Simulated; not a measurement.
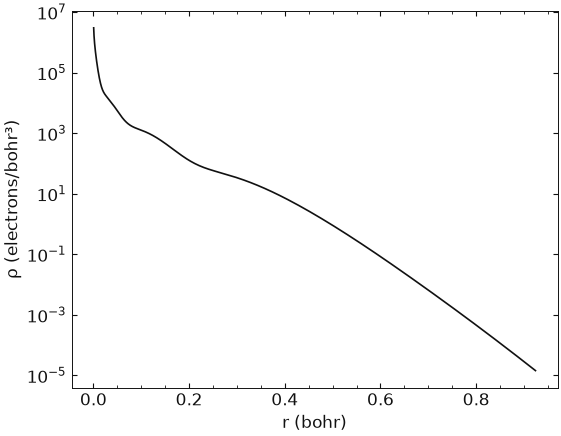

System: the Pu⁵⁹⁺ ion, configuration [Ar] 3d10 4s2 4p5. Method: scalar-relativistic Kohn-Sham, BLYP, spin-unpolarised, spherical densities, finite nucleus; computed with the in-house radial solver.

The plot shows the electron density ρ(r) on a logarithmic scale.

### What does the plot show?

The density falls from 3.0×10⁶ electrons/bohr³ at the inner end (r = 0.00053 bohr) to 0.001 at r = 0.771 bohr, a common measure of the size of an atom or ion. The steps in the slope mark the shells; the radial density has its minima at 0.017 and 0.074 bohr.

Time and hardware: the run behind this took 0.1 s on one thread (processor not recorded).
